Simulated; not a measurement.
# States layer by layer in N/Al(111)

The density of states of N/Al(111), projected onto the atoms of each layer (PBE, 6 × 6 k-points in the plane). Symbols along the top name the layers, the dashed line is the Fermi level. The brightest or darkest 1 % of values share one colour.

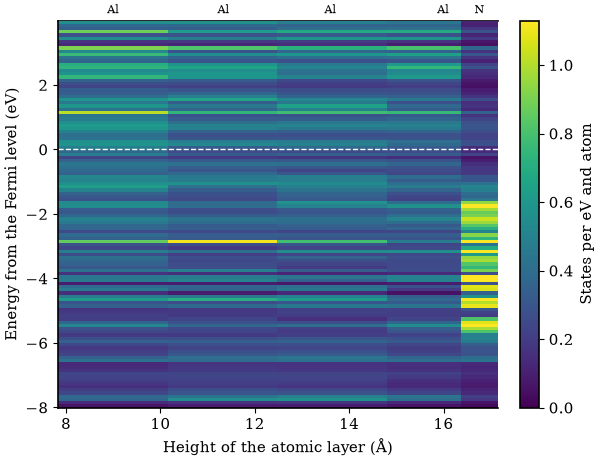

Within 1 eV of the Fermi level the Al layer at 9.0 Å has the most states, 0.46 per eV and atom, and the N layer at 16.8 Å (one atom a cell, where full layers have four) the fewest, 0.22. There is one N atom to 28.4 Å² of surface. N sits on the upper face alone, in fcc hollows; whether it would rather sit elsewhere isn't told here. The lower face is bare.

Values given without a source come from calculations.

Measured cost: 59 s on 2 threads of Arm Neoverse V1, shared host (relaxation of atoms and DOS, PBE, Al16N, 17 atoms, k-mesh 6×6×1, cutoff 420 eV).
